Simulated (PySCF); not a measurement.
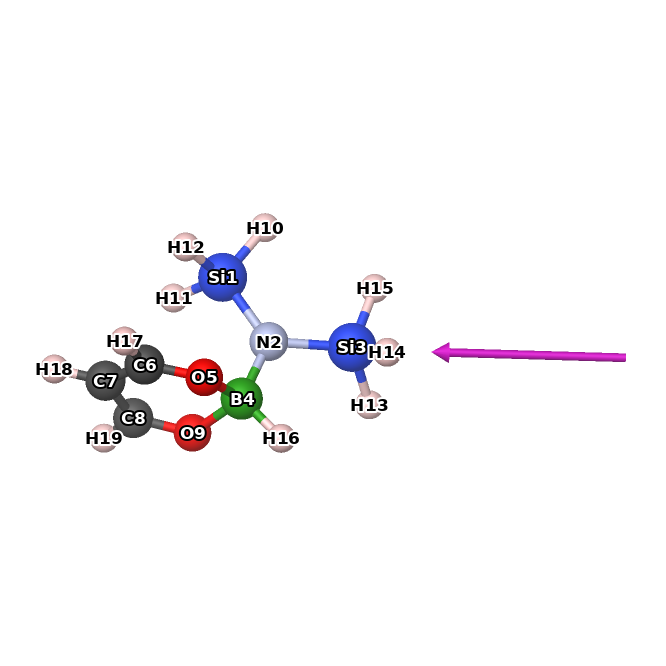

The arrow beside the molecule shows the direction of the dipole moment, from the negative to the positive end (its length means nothing). Computed geometry: PBE0-D3(BJ)/def2-SVP optimisation. No frequency run is at hand to confirm it as a minimum. Properties computed with PBE0/pcSseg-1, gas phase (PySCF 2.14.0).

How large is the dipole moment?

4.41 D; it points from the side of H13, H14, H15 to the side of H18 (the outermost atoms at the two ends).

The PBE0/pcSseg-1 NMR shielding run behind this (19 atoms in its input) took 2 min of wall time on one thread of Intel Xeon at 2.5 GHz, with a peak memory of 1 GiB. The host was shared, so the time is rough.
